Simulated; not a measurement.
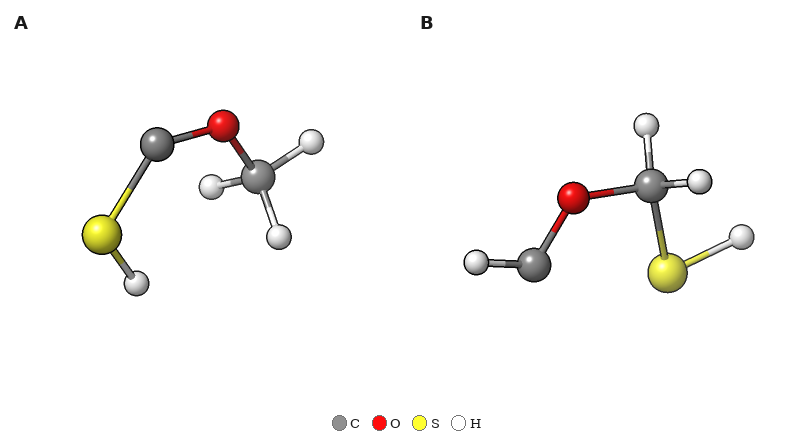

2 stationary structures of one formula. Geometries: PBE-D4/def2-SVP. Electronic energies: PBE-D4/def2-SVP, without zero-point energy. No frequency run is at hand to confirm each as a minimum. Each is one conformer, not always the lowest.

**Rank them by energy, lowest first.**

A is lowest; B lies 20.4 kcal/mol above it (Cs).

Timing: of two timed runs behind this (inputs of 8 atoms), the shorter needed 15 s of wall time and the longer 21 s, on 2 threads of Arm Neoverse V2. The hosts were shared, and the program was a development build.
